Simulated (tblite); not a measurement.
**CH$_{8}$Si$_{2}$: geometry relaxation (part 1 of 2)**

- system: CH$_{8}$Si$_{2}$ (SiH2Me(SiH3)), SMILES [H][Si]([H])(C)[SiH3]
- method: GFN2-xTB, R-SCC (tblite 0.8.0)

The geometry comes from this level: GFN2-xTB.

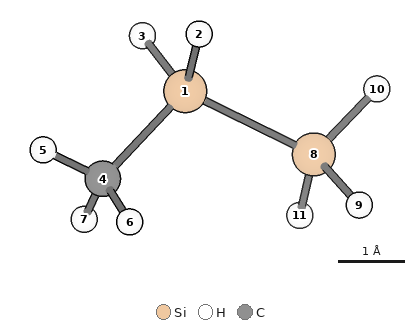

The input geometry (ball-and-stick view, seen at a tilt; atoms are numbered from 1 in the order of the input). Bond lengths as drawn: C–H 1.09 Å, C–Si 1.90 Å, H–Si 1.47 Å and Si–Si 2.31 Å.

Summary

```tsv
quantity	value
outcome	converged
total energy	−9.655425 hartree
basis functions	30
largest force	0.002 eV/Å
HOMO	−9.96 eV
LUMO	−5.45 eV
dipole moment	0.47 D
hardware	1 thread of Intel Xeon @ 2.70GHz, 189 GiB of memory available, shared host
wall time	1.5 s
peak memory	0.081 GiB
```

Input file (xtb_job.py)
```python
import json
import numpy as np
from tblite.interface import Calculator
from tblite.interface import symbols_to_numbers
from scipy.optimize import minimize

symbols = list(map(str, np.loadtxt("input.xyz", skiprows=2, usecols=0, dtype=str, ndmin=1)))
numbers = np.array(symbols_to_numbers(symbols))
positions = np.loadtxt("input.xyz", skiprows=2, usecols=(1, 2, 3), ndmin=2) / 0.529177210903

tb = Calculator("GFN2-xTB", numbers, positions, charge=0, uhf=0)
tb.set("verbosity", 0)
tb.set("accuracy", 0.01)
last, frames, energies, grads = [None], [], [], []

def fun(x):
    tb.update(x.reshape(-1, 3))
    last[0] = tb.singlepoint(last[0])
    return float(last[0].get('energy')), last[0].get('gradient').ravel()

def show(x):
    e, g = fun(x)
    frames.append(x.reshape(-1, 3).tolist())
    energies.append(e)
    grads.append(g.reshape(-1, 3).tolist())
    print(f"{len(energies) - 1:4d} {e:16.9f} {np.abs(g).max():12.3e} {np.linalg.norm(g):12.3e}")

print("step      energy/Eh       max grad     grad norm")
show(positions.ravel())
opt = minimize(fun, positions.ravel(), jac=True, method="BFGS", callback=show, options={"gtol": 3e-05, "maxiter": 500})
print("converged:", opt.success, "-", opt.message)
fun(opt.x)
sp = last[0]
final = opt.x.reshape(-1, 3)
print("final geometry (angstrom)")
for s, p in zip(symbols, final * 0.529177210903):
    print(f"{s:<2} {p[0]:12.6f} {p[1]:12.6f} {p[2]:12.6f}")
print(f"E(total): {sp.get('energy') * 2625.4996:.8f} kJ/mol")
eps = np.atleast_2d(sp.get("orbital-energies")) * 27.211386
occ = np.atleast_2d(sp.get("orbital-occupations"))
filled = occ.sum(axis=0) if eps.shape[0] == 1 else occ[0]
homo = np.nonzero(filled > 0.5)[0].max()
print(f"HOMO {eps[0, homo]:.4f} eV")
if homo + 1 < eps.shape[1]:
    print(f"LUMO {eps[0, homo + 1]:.4f} eV, gap {eps[0, homo + 1] - eps[0, homo]:.4f} eV")
mu = sp.get("dipole") * 2.541746
print(f"dipole: {np.linalg.norm(mu):.4f} D, components " + " ".join(f"{c:.4f}" for c in mu))
q = sp.get("charges")
print("Charges:", " ".join(f"{s}{i + 1}={c:+.4f}" for i, (s, c) in enumerate(zip(symbols, q))))
out = {k: np.asarray(sp.get(k)).tolist() for k in ("energy", "gradient", "charges", "dipole", "orbital-energies", "orbital-occupations")}
out.update(symbols=symbols, positions=(positions * 0.529177210903).tolist(), final=final.tolist(), frames=frames, step_energies=energies, grads=grads, success=bool(opt.success))
json.dump(out, open("results.json", "w"))
```

File input.xyz
```
11
start geometry
Si     0.701450     0.141490     0.494050
H      0.748240     0.212260     1.963190
H      2.100300     0.224730     0.048340
C     -0.176360     1.712790    -0.119880
H      0.293170     2.611390     0.270110
H     -1.218700     1.728620     0.187190
H     -0.154160     1.776810    -1.204800
Si    -0.376300    -1.753500    -0.270140
H     -1.743040    -1.878020     0.246820
H      0.321210    -2.982570     0.116220
H     -0.495820    -1.794010    -1.731100
```

Launched with:
```bash
python xtb_job.py
```

Output
```
step      energy/Eh       max grad     grad norm
   0     -9.655416819    3.534e-04    6.180e-04
   1     -9.655417132    2.412e-04    4.130e-04
   2     -9.655417441    8.274e-05    2.442e-04
   3     -9.655417509    1.024e-04    2.327e-04
   4     -9.655417619    1.084e-04    2.067e-04
   5     -9.655417751    7.086e-05    2.043e-04
   6     -9.655417803    6.719e-05    1.938e-04
   7     -9.655417883    7.194e-05    1.984e-04
   8     -9.655417984    1.479e-04    2.544e-04
   9     -9.655418120    1.896e-04    3.168e-04
  10     -9.655418321    1.714e-04    3.459e-04
  11     -9.655418513    1.736e-04    3.154e-04
  12     -9.655418682    1.492e-04    2.965e-04
  13     -9.655418855    1.374e-04    3.307e-04
  14     -9.655419083    2.011e-04    3.844e-04
  15     -9.655419350    1.881e-04    3.911e-04
  16     -9.655419591    1.646e-04    3.428e-04
  17     -9.655419786    1.408e-04    3.232e-04
  18     -9.655419990    1.390e-04    3.676e-04
  19     -9.655420279    1.837e-04    4.491e-04
  20     -9.655420678    1.994e-04    5.042e-04
  21     -9.655421110    1.595e-04    4.669e-04
  22     -9.655421446    1.257e-04    3.670e-04
  23     -9.655421655    1.480e-04    3.127e-04
  24     -9.655421826    1.315e-04    3.282e-04
  25     -9.655422068    1.338e-04    4.068e-04
  26     -9.655422449    2.179e-04    5.202e-04
  27     -9.655423020    2.593e-04    5.961e-04
  28     -9.655423570    1.997e-04    5.093e-04
  29     -9.655423891    1.267e-04    3.333e-04
  30     -9.655424055    1.091e-04    2.717e-04
  31     -9.655424188    1.112e-04    3.049e-04
  32     -9.655424397    1.654e-04    3.647e-04
  33     -9.655424682    1.883e-04    3.698e-04
  34     -9.655424869    1.346e-04    2.471e-04
  35     -9.655424944    5.493e-05    1.284e-04
  36     -9.655424967    4.490e-05    1.079e-04
  37     -9.655424988    5.265e-05    1.086e-04
  38     -9.655425013    4.174e-05    9.882e-05
  39     -9.655425030    2.710e-05    6.679e-05
converged: True - Optimization terminated successfully.
final geometry (angstrom)
Si     0.696920     0.141459     0.498844
H      0.735483     0.214548     1.968175
H      2.099483     0.222009     0.060807
C     -0.176498     1.713620    -0.119365
H      0.317780     2.612373     0.238323
H     -1.208204     1.750530     0.220183
H     -0.188115     1.756627    -1.205182
Si    -0.373828    -1.754463    -0.274420
H     -1.742675    -1.884184     0.236196
H      0.325848    -2.982141     0.112983
H     -0.486204    -1.790387    -1.736544
E(total): -25350.31455317 kJ/mol
HOMO -9.9553 eV
LUMO -5.4462 eV, gap 4.5091 eV
dipole: 0.4673 D, components -0.0865 0.4554 -0.0590
Charges: Si1=+0.3685 H2=-0.1121 H3=-0.1121 C4=-0.1976 H5=+0.0220 H6=+0.0163 H7=+0.0163 Si8=+0.3592 H9=-0.1172 H10=-0.1262 H11=-0.1169
```

Trajectory as extended XYZ (Å, eV, eV/Å), 40 frames, from step=0 to step=39
```
11
Properties=species:S:1:pos:R:3:forces:R:3 step=0 energy=-262.73728
Si    0.7015    0.1415    0.4940   -0.0161   0.0030   0.0069
H     0.7482    0.2123    1.9632   -0.0004   0.0017   0.0013
H     2.1003    0.2247    0.0483    0.0182  -0.0014  -0.0036
C    -0.1764    1.7128   -0.1199    0.0017   0.0036  -0.0083
H     0.2932    2.6114    0.2701    0.0015   0.0006  -0.0021
H    -1.2187    1.7286    0.1872    0.0004  -0.0001   0.0020
H    -0.1542    1.7768   -1.2048   -0.0045  -0.0014   0.0085
Si   -0.3763   -1.7535   -0.2701    0.0017  -0.0054  -0.0015
H    -1.7430   -1.8780    0.2468   -0.0043  -0.0003   0.0025
H     0.3212   -2.9826    0.1162    0.0018  -0.0022   0.0030
H    -0.4958   -1.7940   -1.7311   -0.0002   0.0020  -0.0086
11
Properties=species:S:1:pos:R:3:forces:R:3 step=1 energy=-262.73728
Si    0.7013    0.1415    0.4941   -0.0094   0.0025   0.0040
H     0.7482    0.2123    1.9632   -0.0006   0.0018   0.0021
H     2.1005    0.2247    0.0483    0.0124  -0.0017  -0.0018
C    -0.1763    1.7128   -0.1200   -0.0002   0.0031  -0.0022
H     0.2932    2.6114    0.2701    0.0016   0.0008  -0.0023
H    -1.2187    1.7286    0.1872    0.0013   0.0003   0.0015
H    -0.1542    1.7768   -1.2047   -0.0042  -0.0010   0.0033
Si   -0.3763   -1.7536   -0.2702    0.0004  -0.0049  -0.0022
H    -1.7431   -1.8780    0.2469   -0.0033  -0.0004   0.0020
H     0.3212   -2.9826    0.1163    0.0019  -0.0024   0.0029
H    -0.4958   -1.7940   -1.7312    0.0000   0.0019  -0.0072
11
Properties=species:S:1:pos:R:3:forces:R:3 step=2 energy=-262.73729
Si    0.7010    0.1416    0.4943    0.0036   0.0007  -0.0013
H     0.7482    0.2123    1.9633   -0.0009   0.0021   0.0028
H     2.1009    0.2247    0.0482    0.0007  -0.0022   0.0019
C    -0.1763    1.7129   -0.1201   -0.0015   0.0014   0.0043
H     0.2932    2.6114    0.2700    0.0018   0.0018  -0.0022
H    -1.2187    1.7286    0.1873    0.0008   0.0012   0.0015
H    -0.1543    1.7768   -1.2046   -0.0037  -0.0004  -0.0031
Si   -0.3763   -1.7537   -0.2702   -0.0017  -0.0031  -0.0031
H    -1.7432   -1.8780    0.2469   -0.0010  -0.0006   0.0008
H     0.3213   -2.9827    0.1163    0.0017  -0.0023   0.0026
H    -0.4958   -1.7939   -1.7314    0.0002   0.0016  -0.0042
11
Properties=species:S:1:pos:R:3:forces:R:3 step=3 energy=-262.73730
Si    0.7009    0.1416    0.4943    0.0053  -0.0001  -0.0018
H     0.7482    0.2124    1.9633   -0.0009   0.0021   0.0023
H     2.1010    0.2246    0.0483   -0.0014  -0.0023   0.0026
C    -0.1764    1.7130   -0.1200   -0.0008   0.0008   0.0031
H     0.2933    2.6115    0.2700    0.0018   0.0021  -0.0021
H    -1.2186    1.7286    0.1873    0.0001   0.0014   0.0019
H    -0.1544    1.7768   -1.2046   -0.0035  -0.0004  -0.0026
Si   -0.3763   -1.7538   -0.2703   -0.0016  -0.0023  -0.0029
H    -1.7432   -1.8780    0.2469   -0.0004  -0.0007   0.0004
H     0.3213   -2.9827    0.1164    0.0014  -0.0019   0.0022
H    -0.4958   -1.7939   -1.7315    0.0002   0.0014  -0.0032
11
Properties=species:S:1:pos:R:3:forces:R:3 step=4 energy=-262.73730
Si    0.7009    0.1417    0.4943    0.0056  -0.0014  -0.0016
H     0.7482    0.2124    1.9634   -0.0010   0.0019   0.0009
H     2.1011    0.2245    0.0483   -0.0030  -0.0022   0.0031
C    -0.1764    1.7130   -0.1200    0.0003  -0.0001   0.0007
H     0.2933    2.6115    0.2699    0.0015   0.0021  -0.0020
H    -1.2186    1.7287    0.1873   -0.0006   0.0017   0.0026
H    -0.1545    1.7767   -1.2046   -0.0033  -0.0004  -0.0008
Si   -0.3763   -1.7539   -0.2704   -0.0009  -0.0009  -0.0022
H    -1.7433   -1.8781    0.2470    0.0005  -0.0008  -0.0003
H     0.3214   -2.9828    0.1165    0.0007  -0.0010   0.0015
H    -0.4958   -1.7938   -1.7317    0.0003   0.0010  -0.0019
11
Properties=species:S:1:pos:R:3:forces:R:3 step=5 energy=-262.73730
Si    0.7010    0.1417    0.4943    0.0030  -0.0030  -0.0006
H     0.7481    0.2126    1.9635   -0.0009   0.0015  -0.0019
H     2.1013    0.2244    0.0484   -0.0036  -0.0018   0.0032
C    -0.1764    1.7131   -0.1199    0.0019  -0.0013  -0.0026
H     0.2935    2.6117    0.2697    0.0007   0.0015  -0.0021
H    -1.2186    1.7288    0.1875   -0.0006   0.0020   0.0034
H    -0.1549    1.7767   -1.2046   -0.0028  -0.0004   0.0019
Si   -0.3764   -1.7541   -0.2706    0.0008   0.0014  -0.0005
H    -1.7434   -1.8781    0.2470    0.0020  -0.0010  -0.0014
H     0.3215   -2.9829    0.1167   -0.0007   0.0008   0.0001
H    -0.4958   -1.7937   -1.7320    0.0003   0.0003   0.0005
11
Properties=species:S:1:pos:R:3:forces:R:3 step=6 energy=-262.73730
Si    0.7011    0.1417    0.4943    0.0004  -0.0029   0.0001
H     0.7481    0.2127    1.9636   -0.0008   0.0014  -0.0028
H     2.1013    0.2243    0.0485   -0.0024  -0.0016   0.0027
C    -0.1764    1.7131   -0.1199    0.0018  -0.0015  -0.0024
H     0.2935    2.6117    0.2696    0.0004   0.0007  -0.0023
H    -1.2186    1.7288    0.1876    0.0004   0.0019   0.0035
H    -0.1550    1.7767   -1.2046   -0.0026  -0.0005   0.0021
Si   -0.3764   -1.7542   -0.2707    0.0016   0.0020   0.0002
H    -1.7434   -1.8782    0.2470    0.0023  -0.0010  -0.0017
H     0.3215   -2.9830    0.1168   -0.0012   0.0015  -0.0005
H    -0.4958   -1.7937   -1.7322    0.0003   0.0000   0.0012
11
Properties=species:S:1:pos:R:3:forces:R:3 step=7 energy=-262.73730
Si    0.7012    0.1416    0.4942   -0.0037  -0.0016   0.0008
H     0.7480    0.2128    1.9636   -0.0008   0.0010  -0.0034
H     2.1013    0.2241    0.0487    0.0001  -0.0013   0.0018
C    -0.1764    1.7132   -0.1199    0.0008  -0.0013  -0.0007
H     0.2936    2.6118    0.2695    0.0001  -0.0008  -0.0026
H    -1.2186    1.7289    0.1878    0.0023   0.0014   0.0032
H    -0.1552    1.7766   -1.2046   -0.0022  -0.0006   0.0013
Si   -0.3764   -1.7543   -0.2708    0.0023   0.0022   0.0009
H    -1.7433   -1.8782    0.2470    0.0024  -0.0009  -0.0019
H     0.3216   -2.9830    0.1168   -0.0017   0.0021  -0.0012
H    -0.4958   -1.7936   -1.7323    0.0004  -0.0003   0.0019
11
Properties=species:S:1:pos:R:3:forces:R:3 step=8 energy=-262.73731
Si    0.7013    0.1415    0.4942   -0.0076   0.0007   0.0010
H     0.7479    0.2130    1.9636   -0.0008   0.0006  -0.0030
H     2.1013    0.2239    0.0489    0.0028  -0.0011   0.0007
C    -0.1763    1.7131   -0.1199   -0.0006  -0.0008   0.0018
H     0.2938    2.6120    0.2692    0.0001  -0.0024  -0.0028
H    -1.2185    1.7291    0.1881    0.0044   0.0008   0.0029
H    -0.1556    1.7766   -1.2046   -0.0018  -0.0010  -0.0003
Si   -0.3764   -1.7543   -0.2709    0.0026   0.0020   0.0014
H    -1.7433   -1.8783    0.2470    0.0022  -0.0008  -0.0021
H     0.3216   -2.9831    0.1169   -0.0018   0.0025  -0.0019
H    -0.4957   -1.7935   -1.7325    0.0006  -0.0006   0.0024
11
Properties=species:S:1:pos:R:3:forces:R:3 step=9 energy=-262.73731
Si    0.7013    0.1413    0.4942   -0.0097   0.0037   0.0005
H     0.7478    0.2133    1.9635   -0.0009   0.0000  -0.0017
H     2.1013    0.2236    0.0492    0.0047  -0.0008  -0.0003
C    -0.1763    1.7131   -0.1199   -0.0022   0.0001   0.0038
H     0.2939    2.6121    0.2688    0.0008  -0.0039  -0.0026
H    -1.2184    1.7294    0.1886    0.0056   0.0000   0.0028
H    -0.1561    1.7765   -1.2046   -0.0012  -0.0015  -0.0022
Si   -0.3763   -1.7543   -0.2711    0.0021   0.0015   0.0016
H    -1.7431   -1.8784    0.2468    0.0017  -0.0006  -0.0021
H     0.3216   -2.9831    0.1171   -0.0016   0.0024  -0.0025
H    -0.4957   -1.7934   -1.7327    0.0008  -0.0009   0.0027
11
Properties=species:S:1:pos:R:3:forces:R:3 step=10 energy=-262.73732
Si    0.7012    0.1411    0.4942   -0.0088   0.0074  -0.0006
H     0.7475    0.2137    1.9633   -0.0012  -0.0008   0.0009
H     2.1014    0.2231    0.0498    0.0050  -0.0005  -0.0011
C    -0.1762    1.7131   -0.1198   -0.0037   0.0015   0.0042
H     0.2942    2.6122    0.2681    0.0024  -0.0049  -0.0018
H    -1.2181    1.7297    0.1893    0.0051  -0.0010   0.0029
H    -0.1570    1.7763   -1.2045   -0.0006  -0.0024  -0.0040
Si   -0.3761   -1.7544   -0.2713    0.0008   0.0007   0.0015
H    -1.7429   -1.8787    0.2466    0.0005  -0.0003  -0.0020
H     0.3215   -2.9830    0.1172   -0.0006   0.0016  -0.0030
H    -0.4956   -1.7933   -1.7329    0.0012  -0.0012   0.0029
11
Properties=species:S:1:pos:R:3:forces:R:3 step=11 energy=-262.73732
Si    0.7010    0.1410    0.4942   -0.0041   0.0089  -0.0015
H     0.7472    0.2141    1.9631   -0.0016  -0.0015   0.0033
H     2.1015    0.2226    0.0503    0.0027  -0.0002  -0.0012
C    -0.1762    1.7131   -0.1198   -0.0038   0.0025   0.0018
H     0.2945    2.6123    0.2675    0.0043  -0.0043  -0.0005
H    -1.2177    1.7301    0.1901    0.0023  -0.0015   0.0035
H    -0.1578    1.7760   -1.2045   -0.0004  -0.0032  -0.0043
Si   -0.3760   -1.7544   -0.2715   -0.0007   0.0004   0.0013
H    -1.7427   -1.8789    0.2464   -0.0010   0.0000  -0.0017
H     0.3215   -2.9830    0.1173    0.0006   0.0004  -0.0033
H    -0.4955   -1.7931   -1.7331    0.0015  -0.0015   0.0027
11
Properties=species:S:1:pos:R:3:forces:R:3 step=12 energy=-262.73733
Si    0.7008    0.1411    0.4942    0.0019   0.0077  -0.0016
H     0.7470    0.2144    1.9630   -0.0019  -0.0018   0.0044
H     2.1017    0.2222    0.0507   -0.0006   0.0002  -0.0008
C    -0.1762    1.7131   -0.1197   -0.0027   0.0029  -0.0021
H     0.2948    2.6124    0.2669    0.0058  -0.0026   0.0006
H    -1.2174    1.7304    0.1909   -0.0014  -0.0013   0.0040
H    -0.1585    1.7758   -1.2045   -0.0006  -0.0035  -0.0033
Si   -0.3758   -1.7544   -0.2717   -0.0016   0.0007   0.0013
H    -1.7425   -1.8791    0.2462   -0.0023   0.0001  -0.0013
H     0.3214   -2.9829    0.1173    0.0018  -0.0007  -0.0032
H    -0.4954   -1.7930   -1.7332    0.0017  -0.0017   0.0020
11
Properties=species:S:1:pos:R:3:forces:R:3 step=13 energy=-262.73733
Si    0.7006    0.1412    0.4941    0.0071   0.0043  -0.0004
H     0.7468    0.2147    1.9630   -0.0023  -0.0019   0.0042
H     2.1018    0.2219    0.0510   -0.0036   0.0007  -0.0005
C    -0.1762    1.7132   -0.1197   -0.0010   0.0026  -0.0055
H     0.2952    2.6123    0.2664    0.0065  -0.0005   0.0011
H    -1.2172    1.7306    0.1916   -0.0047  -0.0006   0.0040
H    -0.1591    1.7755   -1.2046   -0.0012  -0.0032  -0.0017
Si   -0.3757   -1.7543   -0.2718   -0.0018   0.0014   0.0016
H    -1.7423   -1.8792    0.2459   -0.0034   0.0002  -0.0009
H     0.3214   -2.9828    0.1172    0.0026  -0.0014  -0.0031
H    -0.4953   -1.7930   -1.7332    0.0018  -0.0017   0.0011
11
Properties=species:S:1:pos:R:3:forces:R:3 step=14 energy=-262.73734
Si    0.7004    0.1415    0.4940    0.0103  -0.0009   0.0019
H     0.7464    0.2149    1.9630   -0.0025  -0.0019   0.0029
H     2.1019    0.2214    0.0515   -0.0054   0.0016  -0.0005
C    -0.1763    1.7133   -0.1198    0.0009   0.0015  -0.0075
H     0.2958    2.6122    0.2658    0.0062   0.0018   0.0009
H    -1.2169    1.7309    0.1926   -0.0067   0.0007   0.0032
H    -0.1599    1.7752   -1.2047   -0.0022  -0.0024   0.0000
Si   -0.3756   -1.7543   -0.2719   -0.0012   0.0024   0.0022
H    -1.7422   -1.8795    0.2456   -0.0045   0.0004  -0.0005
H     0.3214   -2.9828    0.1171    0.0032  -0.0016  -0.0029
H    -0.4950   -1.7930   -1.7333    0.0018  -0.0017   0.0001
11
Properties=species:S:1:pos:R:3:forces:R:3 step=15 energy=-262.73735
Si    0.7003    0.1419    0.4940    0.0097  -0.0061   0.0048
H     0.7459    0.2153    1.9631   -0.0025  -0.0019   0.0011
H     2.1020    0.2208    0.0520   -0.0049   0.0029  -0.0012
C    -0.1764    1.7135   -0.1199    0.0025  -0.0003  -0.0062
H     0.2967    2.6122    0.2650    0.0047   0.0031  -0.0004
H    -1.2166    1.7313    0.1939   -0.0060   0.0023   0.0012
H    -0.1611    1.7746   -1.2049   -0.0034  -0.0010   0.0013
Si   -0.3755   -1.7542   -0.2720   -0.0003   0.0028   0.0029
H    -1.7421   -1.8797    0.2452   -0.0052   0.0007  -0.0001
H     0.3215   -2.9828    0.1170    0.0034  -0.0011  -0.0028
H    -0.4948   -1.7929   -1.7334    0.0019  -0.0015  -0.0006
11
Properties=species:S:1:pos:R:3:forces:R:3 step=16 energy=-262.73735
Si    0.7004    0.1421    0.4940    0.0049  -0.0085   0.0064
H     0.7454    0.2157    1.9632   -0.0023  -0.0019   0.0000
H     2.1021    0.2203    0.0526   -0.0020   0.0042  -0.0024
C    -0.1765    1.7136   -0.1201    0.0030  -0.0022  -0.0018
H     0.2976    2.6122    0.2641    0.0024   0.0026  -0.0024
H    -1.2164    1.7318    0.1952   -0.0023   0.0036  -0.0013
H    -0.1623    1.7741   -1.2050   -0.0041   0.0002   0.0017
Si   -0.3754   -1.7541   -0.2721    0.0003   0.0021   0.0032
H    -1.7421   -1.8800    0.2448   -0.0049   0.0011   0.0000
H     0.3217   -2.9827    0.1168    0.0031   0.0000  -0.0029
H    -0.4945   -1.7929   -1.7336    0.0019  -0.0012  -0.0004
11
Properties=species:S:1:pos:R:3:forces:R:3 step=17 energy=-262.73736
Si    0.7005    0.1421    0.4941   -0.0008  -0.0072   0.0058
H     0.7450    0.2159    1.9633   -0.0019  -0.0020   0.0004
H     2.1021    0.2199    0.0530    0.0013   0.0049  -0.0034
C    -0.1766    1.7137   -0.1202    0.0025  -0.0034   0.0032
H     0.2983    2.6123    0.2634    0.0003   0.0009  -0.0043
H    -1.2162    1.7322    0.1962    0.0023   0.0041  -0.0032
H    -0.1633    1.7737   -1.2052   -0.0042   0.0007   0.0015
Si   -0.3753   -1.7540   -0.2722   -0.0001   0.0004   0.0026
H    -1.7421   -1.8802    0.2445   -0.0038   0.0014  -0.0001
H     0.3218   -2.9827    0.1166    0.0025   0.0010  -0.0029
H    -0.4942   -1.7929   -1.7337    0.0020  -0.0009   0.0005
```
